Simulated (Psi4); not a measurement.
# Single-point calculation, with input and output: CH7BSi2

System: CH7BSi2.
Method: MN15/cc-pVTZ-F12, RKS (Psi4 1.11).

The geometry comes from this level: PBE0-D4/def2-TZVP.

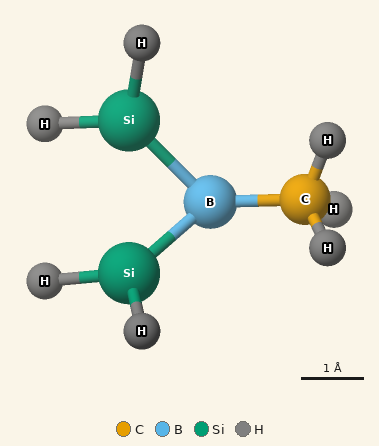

Fig. 1: The input geometry (ball-and-stick view, seen at a tilt).

Input (job.inp)
```
memory 1600 MB

molecule geom {
  0 1
  C     -0.263900     1.793500     0.099500
  B     -0.450600     0.243000    -0.016600
  Si     0.018800    -1.148600     1.199400
  Si     0.210300    -0.982900    -1.318800
  H      0.165600     2.121800     1.048800
  H     -1.271300     2.229100     0.051100
  H      0.301000     2.238000    -0.723000
  H     -0.479200    -2.541300     1.107000
  H      0.876900    -0.975400     2.403900
  H      1.239000    -0.662800    -2.346600
  H     -0.281200    -2.371200    -1.484200
  symmetry c1
}

set {
  puream true
  scf_type df
  dft_radial_points 99
  dft_spherical_points 590
}

energy('mn15/cc-pVTZ-F12')
print_variables()
```

Run on 1 thread of Intel Xeon @ 2.60GHz (Ice Lake), 24 GiB of memory available, shared host.

Launch command:
```bash
psi4 job.inp job.out -n 1
```

What the program printed
```
Psi4 1.11 release

   => Loading Basis Set <=

    Name: CC-PVTZ-F12
    Role: ORBITAL
    Keyword: BASIS

         ---------------------------------------------------------
                                   SCF
                              RKS Reference
                        1 Threads,   1525 MiB Core
         ---------------------------------------------------------

  ==> Geometry <==

    Molecular point group: c1
    Full point group: C1

    Geometry (in Angstrom), charge = 0, multiplicity = 1:

       Center              X                  Y                   Z               Mass
    ------------   -----------------  -----------------  -----------------  -----------------
         C           -0.250379922861     2.205007894760     0.125910230679    12.000000000000
         B           -0.437079922861     0.654507894760     0.009810230679    11.009305360000
         SI           0.032320077139    -0.737092105240     1.225810230679    27.976926534650
         SI           0.223820077139    -0.571392105240    -1.292389769321    27.976926534650
         H            0.179120077139     2.533307894760     1.075210230679     1.007825032230
         H           -1.257779922861     2.640607894760     0.077510230679     1.007825032230
         H            0.314520077139     2.649507894760    -0.696589769321     1.007825032230
         H           -0.465679922861    -2.129792105240     1.133410230679     1.007825032230
         H            0.890420077139    -0.563892105240     2.430310230679     1.007825032230
         H            1.252520077139    -0.251292105240    -2.320189769321     1.007825032230
         H           -0.267679922861    -1.959692105240    -1.457789769321     1.007825032230

  Running in c1 symmetry.

  Rotational constants: A =      0.15060  B =      0.13507  C =      0.07490 [cm^-1]
  Rotational constants: A =   4514.79226  B =   4049.42366  C =   2245.37837 [MHz]
  Nuclear repulsion =  181.476428428229070

  Charge       = 0
  Multiplicity = 1
  Electrons    = 46
  Nalpha       = 23
  Nbeta        = 23

  ==> Algorithm <==

  SCF Algorithm Type is DF.
  DIIS enabled.
  MOM disabled.
  Fractional occupation disabled.
  Guess Type is SAD.
  Energy threshold   = 1.00e-06
  Density threshold  = 1.00e-06
  Integral threshold = 1.00e-12

  ==> Primary Basis <==

  Basis Set: CC-PVTZ-F12
    Blend: CC-PVTZ-F12
    Number of shells: 130
    Number of basis functions: 356
    Number of Cartesian functions: 401
    Spherical Harmonics?: true
    Max angular momentum: 3

  ==> DFT Potential <==

   => LibXC <=

    Version 7.1.2

   => Composite Functional: MN15 <=

   MN15 Hybrid Meta-GGA Exchange-Correlation Functional

    Deriv               =              1
    GGA                 =           TRUE
    Meta                =           TRUE

    Exchange Hybrid     =           TRUE
    MP2 Hybrid          =          FALSE

   => Exchange Functionals <=

    1.0000   XC_HYB_MGGA_X_MN15

   => Exact (HF) Exchange <=

    0.4400               HF

   => Correlation Functionals <=

    1.0000   XC_MGGA_C_MN15

   => LibXC Density Thresholds  <==

    XC_MGGA_C_MN15:  1.00E-15
    XC_HYB_MGGA_X_MN15:  1.00E-15

   => Molecular Quadrature <=

    Radial Scheme          =       TREUTLER
    Pruning Scheme         =           NONE
    Nuclear Scheme         =       TREUTLER

    Blocking Scheme        =         OCTREE
    BS radius alpha        =              1
    Pruning alpha          =              1
    Radial Points          =             99
    Spherical Points       =            590
    Total Points           =         611917
    Total Blocks           =           4288
    Max Points             =            256
    Max Functions          =            339
    Weights Tolerance      =       1.00E-15

   => Loading Basis Set <=

    Name: (CC-PVTZ-F12 AUX)
    Role: JKFIT
    Keyword: DF_BASIS_SCF

  ==> Integral Setup <==

  DFHelper Memory: AOs need 0.824 GiB; user supplied 0.824 GiB.
  SCF_SUBTYPE=INCORE selected. In-core MEM_DF algorithm will be used.
  Using in-core AOs.

  ==> MemDFJK: Density-Fitted J/K Matrices <==

    J tasked:                   Yes
    K tasked:                   Yes
    wK tasked:                   No
    Memory [MiB]:               843
    Algorithm:                 Core
    Schwarz Cutoff:           1E-12
    Mask sparsity (%):       3.7558
    Fitting Condition:        1E-10

   => Auxiliary Basis Set <=

  Basis Set: (CC-PVTZ-F12 AUX)
    Blend: CC-PVQZ-JKFIT
    Number of shells: 227
    Number of basis functions: 865
    Number of Cartesian functions: 1128
    Spherical Harmonics?: true
    Max angular momentum: 5

  Cached 2.6% of DFT collocation blocks in 0.282 [GiB].

  Minimum eigenvalue in the overlap matrix is 4.9626607565E-05.
  Reciprocal condition number of the overlap matrix is 4.1814635405E-06.
    Using symmetric orthogonalization.

  ==> Pre-Iterations <==

  SCF Guess: Superposition of Atomic Densities via on-the-fly atomic UHF (no occupation information).

   -------------------------
    Irrep   Nso     Nmo
   -------------------------
     A        356     356
   -------------------------
    Total     356     356
   -------------------------

  ==> Iterations <==

                           Total Energy        Delta E     RMS |[F,P]|

   @DF-RKS iter SAD:  -645.19181048907467   -6.45192e+02   0.00000e+00
   @DF-RKS iter   1:  -645.36659646149042   -1.74786e-01   2.80156e-03 ADIIS/DIIS
   @DF-RKS iter   2:  -644.97369153195541    3.92905e-01   3.25367e-03 ADIIS/DIIS
   @DF-RKS iter   3:  -645.83700351257835   -8.63312e-01   5.61609e-04 ADIIS/DIIS
   @DF-RKS iter   4:  -645.85816971240172   -2.11662e-02   2.02863e-04 ADIIS/DIIS
   @DF-RKS iter   5:  -645.86096881311653   -2.79910e-03   4.62890e-05 DIIS
   @DF-RKS iter   6:  -645.86112962230845   -1.60809e-04   1.34217e-05 DIIS
   @DF-RKS iter   7:  -645.86114495167908   -1.53294e-05   3.83254e-06 DIIS
   @DF-RKS iter   8:  -645.86114669720871   -1.74553e-06   1.10081e-06 DIIS
   @DF-RKS iter   9:  -645.86114688405701   -1.86848e-07   5.07405e-07 DIIS
  Energy and wave function converged.

  ==> Post-Iterations <==

   Electrons on quadrature grid:
      Ntotal   =   45.9999948852 ; deviation = -5.115e-06

    Orbital Energies [Eh]
    ---------------------

    Doubly Occupied:

       1A    -65.208875     2A    -65.208846     3A    -10.026540
       4A     -6.695337     5A     -5.161449     6A     -5.161392
       7A     -3.682756     8A     -3.682625     9A     -3.678859
      10A     -3.678800    11A     -3.676593    12A     -3.676516
      13A     -0.744781    14A     -0.623954    15A     -0.531108
      16A     -0.470531    17A     -0.445774    18A     -0.442903
      19A     -0.416360    20A     -0.374939    21A     -0.374380
      22A     -0.286111    23A     -0.258304

    Virtual:

      24A     -0.042280    25A     -0.030542    26A      0.020347
      27A      0.026232    28A      0.039679    29A      0.040141
      30A      0.046551    31A      0.049221    32A      0.053300
      33A      0.058911    34A      0.067544    35A      0.067808
      36A      0.082843    37A      0.084796    38A      0.089861
      39A      0.092687    40A      0.103873    41A      0.108525
      42A      0.115754    43A      0.123563    44A      0.126626
      45A      0.127368    46A      0.139199    47A      0.154911
      48A      0.155405    49A      0.184808    50A      0.190182
      51A      0.210346    52A      0.213885    53A      0.217241
      54A      0.235252    55A      0.235804    56A      0.254685
      57A      0.274499    58A      0.274622    59A      0.280709
      60A      0.284847    61A      0.292676    62A      0.302580
      63A      0.311527    64A      0.316804    65A      0.316995
      66A      0.319828    67A      0.330835    68A      0.340670
      69A      0.356760    70A      0.359361    71A      0.367613
      72A      0.381231    73A      0.399504    74A      0.415228
      75A      0.424569    76A      0.439236    77A      0.448390
      78A      0.461007    79A      0.461238    80A      0.477631
      81A      0.483437    82A      0.518655    83A      0.524605
      84A      0.530197    85A      0.534451    86A      0.547722
      87A      0.572801    88A      0.583769    89A      0.603149
      90A      0.633441    91A      0.636627    92A      0.643941
      93A      0.644466    94A      0.661489    95A      0.675486
      96A      0.675921    97A      0.682777    98A      0.700802
      99A      0.711294   100A      0.727147   101A      0.736052
     102A      0.748340   103A      0.749369   104A      0.770837
     105A      0.777561   106A      0.793462   107A      0.798603
     108A      0.811162   109A      0.826809   110A      0.838134
     111A      0.844869   112A      0.849212   113A      0.857005
     114A      0.866823   115A      0.868258   116A      0.884322
     117A      0.887349   118A      0.900919   119A      0.907846
     120A      0.920705   121A      0.923474   122A      0.929479
     123A      0.931753   124A      0.939439   125A      0.964529
     126A      0.967859   127A      0.972975   128A      0.978998
     129A      0.989908   130A      1.014982   131A      1.019944
     132A      1.040148   133A      1.051825   134A      1.063508
     135A      1.065568   136A      1.074085   137A      1.079262
     138A      1.089553   139A      1.119234   140A      1.138131
     141A      1.190271   142A      1.205221   143A      1.237718
     144A      1.238657   145A      1.289512   146A      1.297982
     147A      1.317138   148A      1.326885   149A      1.367840
     150A      1.380514   151A      1.381030   152A      1.432336
     153A      1.448695   154A      1.451468   155A      1.465597
     156A      1.474812   157A      1.494885   158A      1.507127
     159A      1.536369   160A      1.539647   161A      1.547702
     162A      1.575445   163A      1.611723   164A      1.634995
     165A      1.637822   166A      1.647535   167A      1.666920
     168A      1.697080   169A      1.708894   170A      1.711211
     171A      1.711444   172A      1.726457   173A      1.740310
     174A      1.748540   175A      1.766614   176A      1.776262
     177A      1.783654   178A      1.791683   179A      1.808562
     180A      1.814583   181A      1.834569   182A      1.837074
     183A      1.842133   184A      1.847303   185A      1.876916
     186A      1.879170   187A      1.881392   188A      1.898612
     189A      1.902488   190A      1.923892   191A      1.940619
     192A      1.953497   193A      1.963150   194A      1.980217
     195A      1.984412   196A      1.989062   197A      2.018088
     198A      2.032804   199A      2.036725   200A      2.053202
     201A      2.053525   202A      2.067003   203A      2.092961
     204A      2.105018   205A      2.105999   206A      2.110474
     207A      2.130383   208A      2.153618   209A      2.161866
     210A      2.193006   211A      2.194713   212A      2.224706
     213A      2.242364   214A      2.248189   215A      2.264138
     216A      2.273310   217A      2.315871   218A      2.324997
     219A      2.328504   220A      2.345217   221A      2.347562
     222A      2.363660   223A      2.370789   224A      2.383579
     225A      2.393119   226A      2.394156   227A      2.421866
     228A      2.441381   229A      2.444828   230A      2.493033
     231A      2.496715   232A      2.518246   233A      2.544258
     234A      2.574009   235A      2.613912   236A      2.615549
     237A      2.644226   238A      2.658987   239A      2.664674
     240A      2.684526   241A      2.717250   242A      2.727178
     243A      2.744256   244A      2.771160   245A      2.787620
     246A      2.789235   247A      2.822656   248A      2.823153
     249A      2.832619   250A      2.838110   251A      2.883775
     252A      2.902232   253A      2.939748   254A      2.963411
     255A      3.012264   256A      3.050914   257A      3.065805
     258A      3.168147   259A      3.178977   260A      3.205375
     261A      3.251108   262A      3.270247   263A      3.296369
     264A      3.351227   265A      3.419495   266A      3.464062
     267A      3.473872   268A      3.552991   269A      3.565077
     270A      3.591281   271A      3.604950   272A      3.656177
     273A      3.671826   274A      3.768208   275A      3.802324
     276A      3.882854   277A      3.988525   278A      4.078463
     279A      4.300681   280A      4.306924   281A      4.454132
     282A      4.534422   283A      4.589511   284A      4.599587
     285A      4.616281   286A      4.656455   287A      4.714405
     288A      4.757543   289A      4.877367   290A      4.881706
     291A      4.892377   292A      4.992234   293A      5.016930
     294A      5.054973   295A      5.087006   296A      5.092579
     297A      5.166172   298A      5.252810   299A      5.268514
     300A      5.372337   301A      5.415888   302A      5.472312
     303A      5.510008   304A      5.523180   305A      5.536198
     306A      5.566365   307A      5.567828   308A      5.616463
     309A      5.635860   310A      5.654786   311A      5.688147
     312A      5.730901   313A      5.780272   314A      5.895115
     315A      6.215515   316A      6.415258   317A      6.573373
     318A      6.575465   319A      7.302340   320A      7.334244
     321A      7.367321   322A      7.414928   323A      7.703468
     324A      7.724658   325A      7.931530   326A      8.041195
     327A      8.132142   328A      8.433060   329A      8.657519
     330A      8.700913   331A      9.169475   332A      9.201963
     333A      9.210735   334A      9.257659   335A      9.264547
     336A      9.326742   337A      9.400417   338A      9.449395
     339A      9.503897   340A      9.590756   341A     10.378310
     342A     10.813109   343A     12.766728   344A     12.995374
     345A     13.346750   346A     14.289489   347A     17.136720
     348A     17.163729   349A     17.361512   350A     17.395222
     351A     17.529020   352A     17.585955   353A     20.348196
     354A     20.382516   355A     20.405340   356A     20.937409

    Final Occupation by Irrep:
              A
    DOCC [    23 ]
    NA   [    23 ]
    NB   [    23 ]

  @DF-RKS Final Energy:  -645.86114688405701

   => Energetics <=

    Nuclear Repulsion Energy =            181.4764284282290703
    One-Electron Energy =               -1252.0489317166773162
    Two-Electron Energy =                 455.4143680750661360
    DFT Exchange-Correlation Energy =     -30.7030116706749787
    Empirical Dispersion Energy =           0.0000000000000000
    VV10 Nonlocal Energy =                  0.0000000000000000
    Total Energy =                       -645.8611468840570069

Computation Completed

Properties will be evaluated at   0.000000,   0.000000,   0.000000 [a0]

Properties computed using the SCF density matrix

 Multipole Moments:

 ------------------------------------------------------------------------------------
     Multipole            Electronic (a.u.)      Nuclear  (a.u.)        Total (a.u.)
 ------------------------------------------------------------------------------------

 L = 1.  Multiply by 2.5417464519 to convert [e a0] to [Debye]
 Dipole X            :         -0.9943050            1.0274886            0.0331836
 Dipole Y            :         -1.9859799            2.0835424            0.0975625
 Dipole Z            :         -0.2074176            0.2159402            0.0085225
 Magnitude           :                                                    0.1034032

 ------------------------------------------------------------------------------------

	total time  =        460 seconds =       7.67 minutes

  Variable Map:
  ----------------------------------------------------------------------------
  "CURRENT ENERGY"              =>    -645.861146884057
  "CURRENT REFERENCE ENERGY"    =>    -645.861146884057
  "DD SOLVATION ENERGY"         =>       0.000000000000
  "DFT FUNCTIONAL TOTAL ENERGY" =>    -645.861146884057
  "DFT TOTAL ENERGY"            =>    -645.861146884057
  "DFT VV10 ENERGY"             =>       0.000000000000
  "DFT XC ENERGY"               =>     -30.703011670675
  "GRID ELECTRONS ALPHA"        =>      22.999997442599
  "GRID ELECTRONS BETA"         =>      22.999997442599
  "GRID ELECTRONS TOTAL"        =>      45.999994885197
  "NUCLEAR REPULSION ENERGY"    =>     181.476428428229
  "ONE-ELECTRON ENERGY"         =>   -1252.048931716677
  "PCM POLARIZATION ENERGY"     =>       0.000000000000
  "PE ENERGY"                   =>       0.000000000000
  "SCF ITERATION ENERGY"        =>    -645.861146884057
  "SCF ITERATIONS"              =>       9.000000000000
  "SCF TOTAL ENERGY"            =>    -645.861146884057
  "TWO-ELECTRON ENERGY"         =>     455.414368075066
  "XC GRID RADIAL POINTS"       =>      99.000000000000
  "XC GRID SPHERICAL POINTS"    =>     590.000000000000
  "XC GRID TOTAL POINTS"        =>  611917.000000000000

  Array Variable Map:
  ----------------------------------------------------------------------------
  "CURRENT DIPOLE"              =>       0.033183618780 ... 0.008522516858 1 by 3
  "SCF DIPOLE"                  =>       0.033183618780 ... 0.008522516858 1 by 3
  "SCF TOTAL ENERGIES"          =>    -645.191810489075 ... -645.861146884057 1 by 10

    Psi4 run time: 0:07:40.70
```

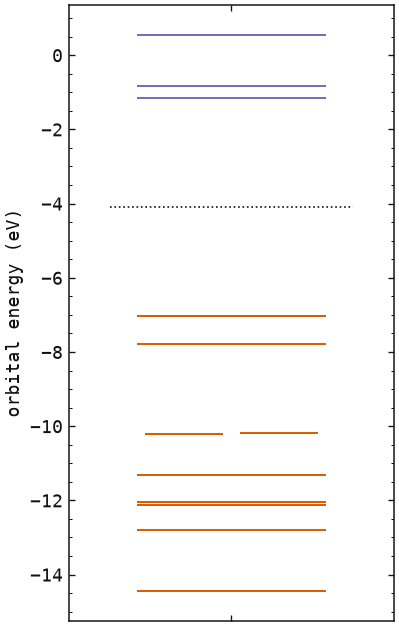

Fig. 2: Orbital energies near the frontier; the dotted line parts filled from empty levels, and levels within 0.02 eV of each other stand side by side. Highest filled −7.03 eV, lowest empty −1.15 eV, 5.88 eV apart.

Results in brief

- outcome: converged
- total energy: −645.861147 hartree
- basis functions: 356
- HOMO: −7.03 eV
- LUMO: −1.15 eV
- dipole moment: 0.26 D
- wall time: 7.7 min
- peak memory: 1.5 GiB
